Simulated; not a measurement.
# A series of single points on WS2

System: WS2 (slab, 3 atoms in the cell).
Method: DFT PBE+D3(BJ), scalar-relativistic, plane waves, PAW, no spin polarisation.

The 7 runs differ only in the geometry, by a strain of the cell at fixed fractional positions. Against run 4, the strain is εxx = η and εyy = η.

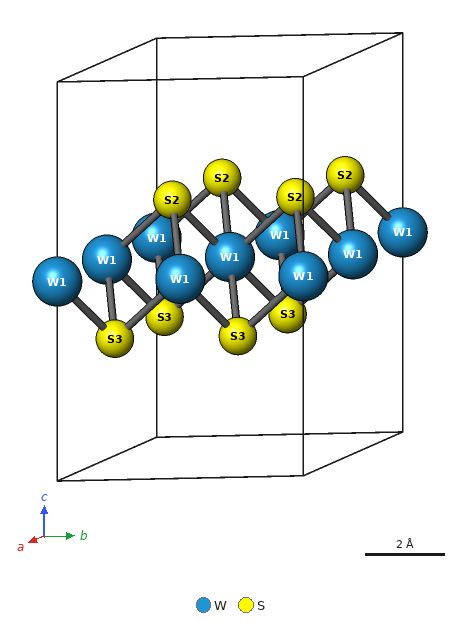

Figure 1. The structure of run 4 (ball-and-stick view of the 2 × 2 repeat of the cell, with the vacuum cut short, seen slightly off an axis; atoms are numbered from 1 in the order of the input).

**Input of run 4**
```yaml
crystal:
  lattice:
    - [3.168, 0.0, 0.0]
    - [-1.584, 2.7435684792, 0.0]
    - [0.0, 0.0, 32.0]
  atoms:
    - { symbol: W, position: [0.0, 0.0, 0.5] }
    - { symbol: S, position: [0.3333333333, 0.6666666667, 0.553234375] }
    - { symbol: S, position: [0.6666666667, 0.3333333333, 0.446765625] }
  periodic: [true, true, false]
basis:
  ecutwfc: 420
kpoints:
  mp_grid: { grid: [15, 15, 1] }
hamiltonian:
  xc: pbe
  dispersion: d3bj
scf:
  occupations: { method: gaussian, width: 0.1 }
output:
  forces: true
  stress: true
  eigenvalues: true
```

Command:
```bash
dft run input.yaml --threads 1 --pin off --max-ram 3072MiB --backend cpu --events-out ev --progress --plain --runs-dir out
```

Lattice vectors (Å) and fractional positions of run 4:
```
   3.168000    0.000000    0.000000
  -1.584000    2.743568    0.000000
   0.000000    0.000000   32.000000
W   0.000000  0.000000  0.500000
S   0.333333  0.666667  0.553234
S   0.666667  0.333333  0.446766
```

Run 3 differs from it as follows:
```diff
-    - [3.168, 0.0, 0.0]
-    - [-1.584, 2.7435684792, 0.0]
+    - [3.084, 0.0, 0.0]
+    - [-1.542, 2.6708223453, 0.0]
```

**Results, with one run withheld**

```tsv
run	strain parameter η (%)	free energy per atom, from the lowest run given (meV)
1	−7.9861	96.75
2	−5.3346	1.76
3	−2.6515	?
4	0.0000	0.00
5	2.6831	67.59
6	5.3346	166.61
7	8.0177	293.62
```

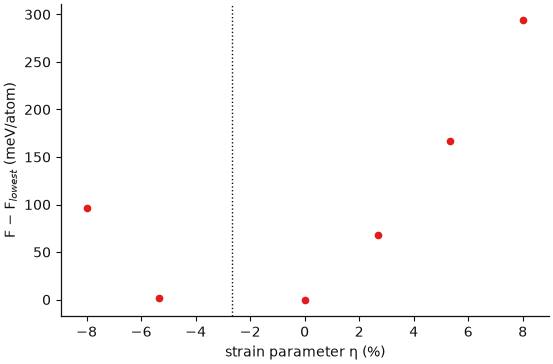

Figure 2. Free energy per atom of the runs given; the dotted line marks run 3.

Estimate the energy of run 3 from the others.

A cubic polynomial in the coordinate, fitted to the 6 runs given, misses them by at most 1.57 meV per atom. With x = η − 0.4524, it reads F = 7.3702 + 20.794 x + 2.9358 x² − 0.091807 x³ (meV per atom). At run 3 it gives −26.14 meV per atom, and the run itself gives −26.06. The fit has its minimum at η = −2.6404 %.

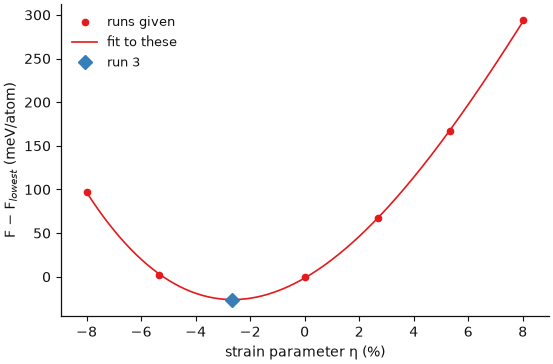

Figure 3. The fit and the withheld run.

**Output, shortened to warnings, some set-up lines, iterations and results (run 3)**
```
Basis set: ecut = 420 eV, 5135 PW (Γ), exchange–correlation on 48×48×432 points (8 copies of the dense FFT grid, shifted against one another)
Symmetry: 12 space group operations
k-points: 27 of 225
Initial density: superposition of atomic densities (neutral atoms: chi_scale 0, normalization atom), corrected by the library's trained network
[...]
SCF iter   1: F=—  HF=-12191.366372 eV  |F-HF|=—  |Δ(HF+E_count)|=         —  Δρ=2.38e-3  dr2=4.76e-2  ethr=1.77e-3  ⟨swp⟩=13.7  Hψ=4389  notcnv=0
SCF iter   2: F=—  HF=-12191.365760 eV  |F-HF|=—  |Δ(HF+E_count)|=   6.12e-4  Δρ=1.19e-3  dr2=1.07e-2  ethr=1.83e-4  ⟨swp⟩=3.4  Hψ=1169  notcnv=0
SCF iter   3: F=—  HF=-12191.364567 eV  |F-HF|=—  |Δ(HF+E_count)|=   1.19e-3  Δρ=3.14e-4  dr2=8.39e-4  ethr=4.11e-5  ⟨swp⟩=3.3  Hψ=853  notcnv=0
SCF iter   4: F=—  HF=-12191.364534 eV  |F-HF|=—  |Δ(HF+E_count)|=   3.30e-5  Δρ=6.14e-5  dr2=2.45e-5  ethr=3.23e-6  ⟨swp⟩=3.1  Hψ=839  notcnv=0
SCF iter   5: F=—  HF=-12191.364585 eV  |F-HF|=—  |Δ(HF+E_count)|=   5.02e-5  Δρ=1.68e-5  dr2=4.08e-7  ethr=9.43e-8  ⟨swp⟩=3.3  Hψ=1023  notcnv=0
SCF iter   6: F=—  HF=-12191.364586 eV  |F-HF|=—  |Δ(HF+E_count)|=   9.78e-7  Δρ=8.80e-6  dr2=2.48e-7  ethr=3.85e-10  ⟨swp⟩=15.2  Hψ=3814  notcnv=0
SCF iter   7: F=-12191.364585 eV  HF=-12191.364585 eV  |F-HF|=2.47e-8  |Δ(HF+E_count)|=   8.07e-8  Δρ=1.65e-6  dr2=4.33e-9  ethr=3.85e-10  ⟨swp⟩=5.2  Hψ=2495  notcnv=0
SCF 1 converged in 7 iterations: F = -12191.364585 eV  dr2 = 4.33e-9
SCF converged after 7 iterations
Free energy (F): -12191.364585 eV
Harris-Foulkes:  -12191.364585 eV  (|F-HF|=2.47e-8)
Internal energy: -12191.359150 eV  (E = F + TS)
E sigma→0 (E₀):  -12191.361868 eV
Entropy (-TS):   -0.005436 eV (-1.812 meV/atom)
Fermi energy:    -4.983313 eV
--- Per-component energies (eV) ---
  E_band       = -620.057200
  E_kinetic    = 663.872409
  E_local      = -49650.304039  (includes V_loc(G=0)·N_el)
  E_nonlocal   = 57.561012
  E_hartree    = 24428.646085
  E_xc         = -460.959266
  E_vxc        = -413.452725  (∫ρ·V_xc dr)
  E_paw        = -9763.011019  (= ΣΔE_a)
  E_vpaw       = -135.024283  (= ΣTr[D̂ρ^β])
  E_aug_tail   = -0.000058  (compensation charges beyond the density's cutoff)
  E_ewald      = 22533.788330
  E_disp       = -0.952603  (pairwise vdW)
  E_smearing   = -0.005436  (= −TS)
  E_closure    = 0.000000  (closes the sum)
  Σ components = -12191.364585   (vs F -12191.364585, Δ=0.00e0)
--- Forces (eV/Å), atoms counted from 1 ---
  atom   1  W      0.00000000     0.00000000     0.00000000
  atom   2  S      0.00000000     0.00000000    -0.99240322
  atom   3  S     -0.00000000    -0.00000000     0.99240322
  max |Σ_I F_I| component: 1.11e-16 eV/Å
--- 2D stress c σ (N/m, compression-positive) ---
       -0.199798       0.000000       0.000000
        0.000000      -0.199798       0.000000
        0.000000       0.000000       0.000000
  P = ½ c Tr σ = -0.1998 N/m
```

Notes: Spin–orbit coupling is left out, which matters for W.

Timing: 6 timed runs behind this (PBE+D3(BJ) single point; inputs of 3 atoms) needed 6.4 to 7.7 s of wall time each (median 6.8 s), on one thread of Arm Neoverse V2. The hosts were shared, and the program was a development build.
